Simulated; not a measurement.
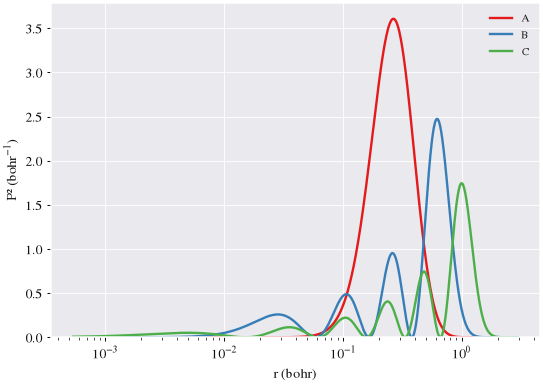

System: Np³⁰⁺ (Z = 93, 63 electrons), configuration [Xe] 4f7 6s2 (high spin). Method: scalar-relativistic Kohn-Sham, r2SCAN, spin-polarised, spherical densities, finite nucleus; computed with the in-house radial solver.

The plot shows the radial probability densities P² of 4f up, 5p up and 6s up.

Question: Which curve belongs to which orbital?

Answer: A is 4f up; B is 5p up; C is 6s up. 4f up: outer maximum at 0.265 bohr, ⟨r⟩ = 0.315 bohr, 0 nodes, eigenvalue −1388 eV; 5p up: outer maximum at 0.618 bohr, ⟨r⟩ = 0.623 bohr, 3 nodes, eigenvalue −1008 eV; 6s up: outer maximum at 0.994 bohr, ⟨r⟩ = 0.964 bohr, 5 nodes, eigenvalue −659.1 eV.

Run time: the run behind this needed 0.27 s of wall time on one thread (processor not recorded).
